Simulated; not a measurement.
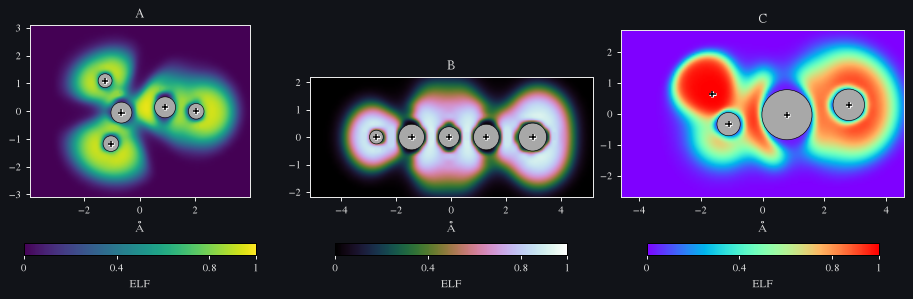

The ELF of 3 systems, each on a plane through atoms (crosses mark nuclei in the plane; grey discs cover the cores).

Computed with an electronic-structure code, isolated molecule in a Gaussian basis; Kohn-Sham density functional theory, functional PBE0.

System 1: CH$_{3}$AlCl (charge +1), the plane of atoms Al2, C1 and H4. Geometry: B3LYP-D3(BJ)/def2-SVP.

| atom | x (Å) | y (Å) | z (Å) |
| --- | --- | --- | --- |
| C | 1.0568 | 1.0761 | 0.2301 |
| Al | 0.6353 | -0.5767 | -0.6356 |
| Cl | 0.1884 | -2.3274 | -1.5530 |
| H | 1.9850 | 1.4863 | -0.2011 |
| H | 0.2295 | 1.7885 | 0.0762 |
| H | 1.1963 | 0.8965 | 1.3090 |

System 2: CB$_{2}$ClF, a plane that holds the molecular axis. Geometry: PBE0-D3(BJ)/def2-SVP.

```yaml
atoms:
  - { symbol: C, position_ang: [0.0000, 0.0000, -0.0796] }
  - { symbol: B, position_ang: [0.0000, 0.0000, 1.2796] }
  - { symbol: B, position_ang: [0.0000, 0.0000, -1.4424] }
  - { symbol: Cl, position_ang: [0.0000, 0.0000, 2.9673] }
  - { symbol: F, position_ang: [0.0000, 0.0000, -2.7249] }
```

System 3: C$_{2}$FO$_{2}$ (SMILES O=[C+]C(=O)F) (charge +1), the molecular plane. Geometry: BLYP-D3(BJ)/def2-SVP.

```yaml
atoms:
  - { symbol: C, position_ang: [-1.0578, -1.7764, -0.0793] }
  - { symbol: C, position_ang: [0.1229, -0.7226, -0.1053] }
  - { symbol: F, position_ang: [0.3612, -0.2934, 1.0879] }
  - { symbol: O, position_ang: [-1.8527, -2.5355, -0.3364] }
  - { symbol: O, position_ang: [0.5853, -0.5000, -1.1683] }
```

### Match each panel to its system.

Panel A is system 3, C$_{2}$FO$_{2}$: the plane holds C, F and O. C–O (1.13 Å): the ELF peaks at about 0.85 between the atoms; a short, multiple covalent bond. Panel B is system 2, CB$_{2}$ClF: the plane holds C, B, Cl and F. B–F (1.28 Å): the ELF peaks at about 0.85 between the atoms, as expected for a polar covalent bond. Panel C is system 1, CH$_{3}$AlCl: the plane holds C, Al, Cl and H. C–Al (1.91 Å): the ELF peaks at about 0.90 between the atoms, as expected for a shared but strongly polarised pair.

Run times: 3 timed runs behind this (inputs of 5 to 6 atoms) took 2.7 to 4.2 s of wall time each, on one thread of Intel Xeon 6975P-C (Granite Rapids). Launch command: `dft run input.yaml --threads 1 --pin off --max-ram 2610MiB --events-out events.jsonl --progress --plain --runs-dir runs`. The hosts were shared, and the program was a development build.
